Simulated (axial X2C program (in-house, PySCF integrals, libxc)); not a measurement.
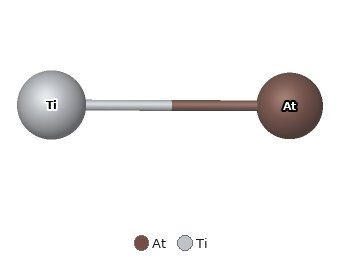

The molecule at the reference distance of 2.879 Å.

Relativistic diatomic calculation, with input and output: AtTi⁻

- system: AtTi⁻, single determinant with Ω = 2.
- method: B3LYP, two-component X2C with atomic mean-field Coulomb and Gaunt terms, At dyall-acv3z, Ti dyall-acv3z (cores contracted) (axial X2C program (in-house, PySCF integrals, libxc))

### The input
```
{"zs": [85, 22], "q": -1, "bas": ["dyall-acv3z", "dyall-acv3z"], "levels": ["PBE0", "HF", "B3LYP"], "cc": true, "r0": 2.83, "thr": -1.0, "nmax": 90, "npts": 10, "nst": 2, "ntry": 6}
```

The line is the task of a batch: nuclear charges, charge, bases, the levels to run, a first guess of the distance and further settings. This report covers B3LYP with spin-orbit coupling. The log is that of the reference distance 2.879 Å.

Hardware: 1 thread of Arm Neoverse V1, 24 GiB of memory available, shared host.

Launched within a batch (the task file carries these settings):
```bash
python <driver script> task.json out
```

### Output
```
two-component X2C + atomic mean field  B3LYP
basis functions 289  fitting functions 1603  grid points 5802
iter        total energy     max residual
   1     -23738.960175923     2.06e-01
   2     -23738.962218177     2.89e-03
   3     -23738.962382152     1.34e-02
   4     -23738.962451040     5.78e-03
   5     -23738.962497207     5.77e-03
   6     -23738.962517340     3.22e-03
   7     -23738.962526045     8.85e-04
   8     -23738.962527981     8.08e-04
   9     -23738.962528389     7.83e-05
  10     -23738.962528472     5.51e-05
  11     -23738.962528482     1.41e-05
converged
one-electron -33082.23271132  Coulomb 9486.96195377  exact exchange -91.25652991  xc functional -372.98940363  nuclear repulsion 343.71704912  atomic mean-field constant -23.16288651
```

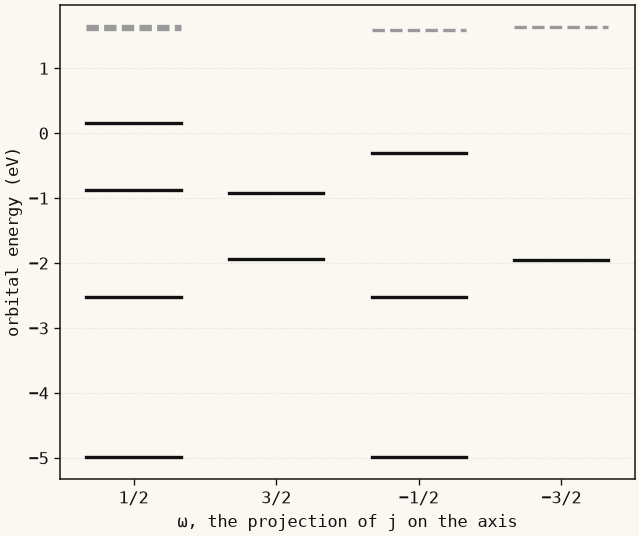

Orbital energies near the frontier at 2.88 Å, filled (solid) and empty (dashed). The highest filled spinor (1/2; 64 % Ti s, 18 % Ti p) lies at 0.15 eV, the lowest empty one (−1/2; 92 % Ti p, 6 % Ti s) at 1.59 eV. A filled level above zero is held only by the finite basis .

### Outcome

| quantity | value |
| --- | --- |
| outcome | not converged in a step after the SCF shown |
| wall time | 14 s |
| peak memory | 0.94 GiB |

### Diagnosis

The SCF whose log is shown converged, but a later step did not. The run therefore gave no full result.
